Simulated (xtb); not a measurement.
**Geometry relaxation, with input and output: NiH12SO5 (charge +2) (part 1 of 6)**

NiH12SO5, charge +2, multiplicity 3, computed with GFN-FF (xtb 6.7.1).

The input holds or restrains some coordinates. The geometry comes from this level: GFN2-xTB.

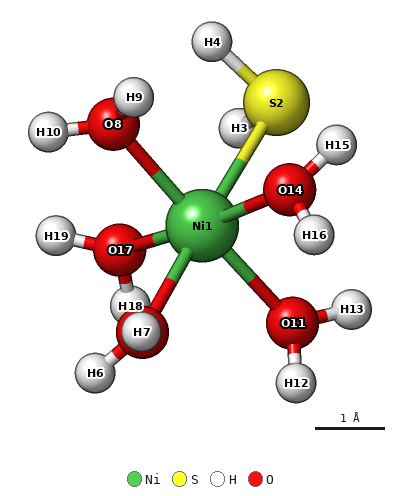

The starting structure (ball-and-stick view, seen at an oblique angle; atoms are numbered from 1 in the order of the input). Sticks mark near contacts. Bond lengths as drawn: H–O 0.96 to 0.97 Å, H–S 1.33 Å, Ni–O 2.11 to 2.15 Å and Ni–S 2.53 Å.

### Summary

| quantity | value |
| --- | --- |
| outcome | converged under the restraints of the input |
| total energy | 0.842882 hartree |
| dispersion energy | −0.008537 hartree |
| hardware | 1 thread of AMD EPYC (Zen 5), 64 GiB of memory available, shared host |
| peak memory | 0.078 GiB |

### Notes

Notes on the run: -1- prog_main: Charge in sdf/mol input was overwritten.

### Input file (mol.json)
```
{"schema_name": "qcschema_molecule", "schema_version": 2, "symbols": ["Ni", "S", "H", "H", "O", "H", "H", "O", "H", "H", "O", "H", "H", "O", "H", "H", "O", "H", "H"], "geometry": [-0.05363043, 0.07330248, -0.01776343, -0.20709509, 0.19670159, 4.75867053, -0.82715202, -2.21806604, 5.03063992, 2.24646862, -0.25681378, 5.02493294, -0.01974764, 0.01899175, -4.08358477, -0.10204521, -1.46671093, -5.12862222, 0.71809593, 1.33932449, -5.09415361, 3.941912, 0.12445736, 0.27937711, 4.6636929, 1.79758308, 0.17419495, 5.03685712, -0.98025763, -0.67072049, -4.04068799, 0.00833369, -0.1718328, -4.88732309, 0.27132688, -1.76398375, -5.13663465, 0.63198111, 1.14198039, 0.17933501, 4.08265881, -0.01944528, 0.03547016, 5.0031633, 1.54672194, -0.63672432, 5.09061982, -1.29935679, -0.23791652, -3.90944651, 0.36970602, -1.79081786, -4.72078152, -0.13401938, 1.11792418, -5.08634904, 0.0572587], "molecular_charge": 2, "molecular_multiplicity": 3}
```

### File xcontrol
```
$constrain
   force constant=0.5
   dihedral: 15, 14, 1, 8, 87.1
$end
```

Run as:
```bash
xtb mol.json -I xcontrol -o sloppy --gfnff -c 2 --uhf 2 -v -P 1 | tee run.log
```

### Log
```
* xtb version 6.7.1
$$$$$$$$$$$$$$$$$$$$$$$$$$$$$$$$$$$$$$$$$$$$$$$$$$$$$$$$$$$$$$$$$$$$$$$$
 CONSTRAINTS & SCANS: DEBUG SECTION
$$$$$$$$$$$$$$$$$$$$$$$$$$$$$$$$$$$$$$$$$$$$$$$$$$$$$$$$$$$$$$$$$$$$$$$$
   ID    Z sym.   atoms
    1   28 Ni     1
    2   16 S      2
    3    1 H      3, 4, 6, 7, 9, 10, 12, 13, 15, 16, 18, 19
    4    8 O      5, 8, 11, 14, 17
> constrain
-> force constant=0.5
-> dihedral: 15, 14, 1, 8, 87.1
--> 1: 15
--> 2: 14
--> 3: 1
--> 4: 8
--> 5: 87.1
constraining angle 15 14 1 8 to   87.1000000°, actual value:  -92.9030936°
$$$$$$$$$$$$$$$$$$$$$$$$$$$$$$$$$$$$$$$$$$$$$$$$$$$$$$$$$$$$$$$$$$$$$$$$

           -------------------------------------------------
          |                Calculation Setup                |
           -------------------------------------------------

          program call               : xtb mol.json -I xcontrol -o sloppy --gfnff -c 2 --uhf 2 -v -P 1
          coordinate file            : mol.json
          xtbhome directory          : .
          path for xtb               : [file]
          xcontrol input file        : xcontrol
          omp threads                :                     1

molecular fragmentation (1/2 indicates fragments):
1111111111111222222
# atoms in fragment 1/2:    13     6
 fragment masses (1/2) :      146.82       36.03
CMA distance (Bohr)    :   0.430
constraining FC (au)   :  0.5000
           -------------------------------------------------
          |                   Constraints                   |
           -------------------------------------------------

     total constraint energy/grad norm:     0.0000000     0.0000000

########################################################################
[WARNING] Please study the warnings concerning your input carefully
-1- prog_main: Charge in sdf/mol input was overwritten
########################################################################

          entering GFN-FF setup routine... 19

          ==================== Thresholds ====================
          CN  :   150.00000
          rep :   500.00000
          disp:  2500.00000
          HB1 :   250.00000
          HB2 :   450.00000

          Pauling EN used:
          Z : 1  EN :  2.20
          Z : 8  EN :  3.44
          Z :16  EN :  2.58
          Z :28  EN :  1.91
          electric field strengths (au): 0.000

           -------------------------------------------------
          |           Force Field Initialization            |
           -------------------------------------------------

          distances ...
          ----------------------------------------
          generating topology and atomic info file ...
          pair mat ...
          computing topology distances matrix with Floyd-Warshall algo ...
          making topology EEQ charges ...
          #fragments for EEQ constrain: 1
          ----------------------------------------
          generating topology and atomic info file ...
          pair mat ...
          computing topology distances matrix with Floyd-Warshall algo ...
          making topology EEQ charges ...
          #fragments for EEQ constrain: 1
          rings ...
          # BATM   240
          # H in HB   12

  atom   neighbors  erfCN metchar sp-hybrid imet pi  qest     coordinates
    1  Ni      6    3.21   0.41         0    2    0   0.388   -0.053630    0.073302   -0.017763
    2  S       3    2.56   0.00         3    0    0   0.032   -0.207095    0.196702    4.758671
    3  H       1    0.98   0.00         0    0    0   0.193   -0.827152   -2.218066    5.030640
    4  H       1    0.98   0.00         0    0    0   0.193    2.246469   -0.256814    5.024933
    5  O       3    2.38   0.00         3    0    0  -0.426   -0.019748    0.018992   -4.083585
    6  H       1    0.97   0.00         0    0    0   0.333   -0.102045   -1.466711   -5.128622
    7  H       1    0.97   0.00         0    0    0   0.333    0.718096    1.339324   -5.094154
    8  O       3    2.43   0.00         3    0    0  -0.426    3.941912    0.124457    0.279377
    9  H       1    0.97   0.00         0    0    0   0.333    4.663693    1.797583    0.174195
   10  H       1    0.97   0.00         0    0    0   0.333    5.036857   -0.980258   -0.670720
   11  O       3    2.44   0.00         3    0    0  -0.426   -4.040688    0.008334   -0.171833
   12  H       1    0.97   0.00         0    0    0   0.333   -4.887323    0.271327   -1.763984
   13  H       1    0.97   0.00         0    0    0   0.333   -5.136635    0.631981    1.141980
   14  O       3    2.42   0.00         3    0    0  -0.426    0.179335    4.082659   -0.019445
   15  H       1    0.97   0.00         0    0    0   0.333    0.035470    5.003163    1.546722
   16  H       1    0.97   0.00         0    0    0   0.333   -0.636724    5.090620   -1.299357
   17  O       3    2.43   0.00         3    0    0  -0.426   -0.237917   -3.909447    0.369706
   18  H       1    0.97   0.00         0    0    0   0.333   -1.790818   -4.720782   -0.134019
   19  H       1    0.97   0.00         0    0    0   0.333    1.117924   -5.086349    0.057259

molecular fragment  # atoms  topo charge
       1            19             2.000

          #atoms :   19
          #bonds :   18

 bond atoms        type  in ring    R      R0    piBO    fqq  kbond(tot)  alp
Ni S      1    2      5    0     2.530   1.999   0.000   1.007  -0.020   0.456
Ni O      1    5      5    0     2.152   1.939   0.000   1.750  -0.041   0.407
Ni O      1    8      5    0     2.120   1.947   0.000   1.750  -0.041   0.407
Ni O      1   11      5    0     2.112   1.949   0.000   1.750  -0.041   0.407
Ni O      1   14      5    0     2.125   1.946   0.000   1.750  -0.041   0.407
Ni O      1   17      5    0     2.120   1.947   0.000   1.750  -0.041   0.407
S  H      2    3      1    0     1.327   1.290   0.000   1.000  -0.122   0.485
S  H      2    4      1    0     1.328   1.290   0.000   1.000  -0.122   0.485
O  H      5    6      1    0     0.962   0.909   0.000   1.047  -0.138   0.650
O  H      5    7      1    0     0.963   0.909   0.000   1.047  -0.138   0.650
O  H      8    9      1    0     0.966   0.916   0.000   1.047  -0.138   0.650
O  H      8   10      1    0     0.964   0.916   0.000   1.047  -0.138   0.650
O  H     11   12      1    0     0.964   0.918   0.000   1.047  -0.138   0.650
O  H     11   13      1    0     0.964   0.918   0.000   1.047  -0.138   0.650
O  H     14   15      1    0     0.964   0.915   0.000   1.047  -0.138   0.650
O  H     14   16      1    0     0.964   0.915   0.000   1.047  -0.138   0.650
O  H     17   18      1    0     0.965   0.916   0.000   1.047  -0.138   0.650
O  H     17   19      1    0     0.964   0.916   0.000   1.047  -0.138   0.650
          #angl  :   33

 angle atoms        phi0    phi      FC  pi rings
    1    5    2   180.000 178.462   0.038 F   0
    1    8    2    90.000  87.569   0.068 F   0
    1    8    5    90.000  93.785   0.064 F   0
    1   11    2    90.000  90.397   0.068 F   0
    1   11    5    90.000  88.252   0.064 F   0
    1   11    8   180.000 177.950   0.036 F   0
    1   14    2    90.000  88.654   0.068 F   0
    1   14    5    90.000  90.712   0.064 F   0
    1   14    8    90.000  85.954   0.064 F   0
    1   14   11    90.000  94.255   0.064 F   0
    1   17    2    90.000  85.845   0.068 F   0
    1   17    5    90.000  94.808   0.064 F   0
    1   17    8    90.000  92.946   0.064 F   0
    1   17   11    90.000  86.651   0.064 F   0
    1   17   14   180.000 174.432   0.036 F   0
    2    3    1    84.000  95.246   0.047 F   0
    2    4    1    84.000  94.012   0.047 F   0
    2    4    3    79.000  93.223   0.233 F   0
    5    6    1   109.500 125.817   0.060 F   0
    5    7    1   109.500 123.310   0.060 F   0
    5    7    6   109.500 106.986   0.426 F   0
    8    9    1   109.500 113.688   0.060 F   0
    8   10    1   109.500 123.549   0.060 F   0
    8   10    9   109.500 106.738   0.426 F   0
   11   12    1   109.500 119.707   0.060 F   0
   11   13    1   109.500 124.602   0.060 F   0
   11   13   12   109.500 107.536   0.426 F   0
   14   15    1   109.500 119.956   0.060 F   0
   14   16    1   109.500 121.774   0.060 F   0
   14   16   15   109.500 106.793   0.426 F   0
   17   18    1   109.500 117.061   0.060 F   0
   17   19    1   109.500 126.248   0.060 F   0
   17   19   18   109.500 107.395   0.426 F   0
 torsion atoms        nrot   rings    phi0    phi      FC
 out-of-plane atoms          phi0    phi      FC
          #tors  :   0
          #nmol  :   1
          #optfrag :   1

 GFN-FF setup done.

           -------------------------------------------------
          |                   G F N - F F                   |
          |          A general generic force-field          |
          |                  Version 1.0.3                  |
           -------------------------------------------------
          Number of HB bonds (bound hydrogen)     720
          Number of HB bonds (unbound hydrogen)   360
          Number of XB bonds                      0

 E+G (total)                   0 d,  0 h,  0 min,  0.000 sec
 distance/D3 list               ...        0 min,  0.000 sec (  0.591%)
 non bonded repulsion           ...        0 min,  0.000 sec ( 10.423%)
 dCN                            ...        0 min,  0.000 sec (  4.979%)
 EEQ energy and q               ...        0 min,  0.000 sec (  5.542%)
 D3                             ...        0 min,  0.000 sec (  9.122%)
 EEQ gradient                   ...        0 min,  0.000 sec (  3.026%)
 bonds                          ...        0 min,  0.000 sec (  8.200%)
 bend and torsion               ...        0 min,  0.000 sec (  5.252%)
 bonded ATM                     ...        0 min,  0.000 sec ( 10.786%)
 HB/XB (incl list setup)        ...        0 min,  0.000 sec ( 38.380%)

         :::::::::::::::::::::::::::::::::::::::::::::::::::::
         ::                     SUMMARY                     ::
         :::::::::::::::::::::::::::::::::::::::::::::::::::::
         :: total energy               1.869075048773 Eh    ::
         :: gradient norm              0.138036609546 Eh/a0 ::
         ::.................................................::
         :: bond energy               -1.826991746275 Eh    ::
         :: angle energy               0.009040888333 Eh    ::
         :: torsion energy             0.000000000000 Eh    ::
         :: repulsion energy           0.159971276284 Eh    ::
         :: electrostat energy         2.535620082631 Eh    ::
         :: dispersion energy         -0.008518551216 Eh    ::
         :: HB energy                 -0.000003788036 Eh    ::
         :: XB energy                  0.000000000000 Eh    ::
         :: bonded atm energy         -0.000043112219 Eh    ::
         :: external energy            0.000000000000 Eh    ::
         :: add. restraining           0.999999999271 Eh    ::
         :: total charge               2.000000000000 e     ::
         ::.................................................::
         :: atomisation energy         0.000000000000 Eh    ::
         :::::::::::::::::::::::::::::::::::::::::::::::::::::

      -----------------------------------------------------------
     |                   =====================                   |
     |                        A N C O P T                        |
     |                   =====================                   |
     |               Approximate Normal Coordinate               |
     |                Rational Function Optimizer                |
      -----------------------------------------------------------
      -----------------------------------------------------------
     |                   =====================                   |
     |                        A N C O P T                        |
     |                   =====================                   |
     |               Approximate Normal Coordinate               |
     |                Rational Function Optimizer                |
      -----------------------------------------------------------

          ...................................................
          :                      SETUP                      :
          :.................................................:
          :   optimization level            sloppy          :
          :   max. optcycles                   200          :
          :   ANC micro-cycles                  20          :
          :   degrees of freedom                51          :
          :.................................................:
          :   RF solver                   davidson          :
          :   write xtbopt.log                true          :
          :   linear?                        false          :
          :   energy convergence         0.1000000E-03 Eh   :
          :   grad. convergence          0.6000000E-02 Eh/α :
          :   maxmium RF displ.          1.0000000          :
          :   Hlow (freq-cutoff)         0.1000000E-01      :
          :   Hmax (freq-cutoff)         5.0000000          :
          :   S6 in model hess.         20.0000000          :
          ...................................................

generating ANC from exact Hessian ...
Using GFN-FF Lindh-Hessian
 Shifting diagonal of input Hessian by   0.43973233725431016
 Lowest  eigenvalues of input Hessian
    0.010000    0.439279    0.000000    0.000000    0.439534    0.000000
    0.000000    0.000000    0.000000    0.439794    0.439821    0.439963
    0.440104    0.440185    0.440546    0.440555    0.440668    0.441200
 Highest eigenvalues
    2.078024    2.112752    2.139521    2.162464    2.175556    2.184880

........................................................................
.............................. CYCLE    1 ..............................
........................................................................
     iter. time                 ...        0 min,  0.000 sec
 * total energy  :     1.8690750 Eh     change        0.0000000E+00 Eh
   gradient norm :     0.1380366 Eh/α   predicted     0.0000000E+00 (   0.00%)
   displ. norm   :     0.1744872 α      lambda       -0.1589300E-01
   maximum displ.:     0.1282044 α      in ANC's #1, #36, #39, ...
```

Run time: the xtb run behind this (19 atoms in its input) took 0.03 s of wall time on one thread of AMD EPYC 9R45 (Zen 5). The machine was shared, so the time is rough.
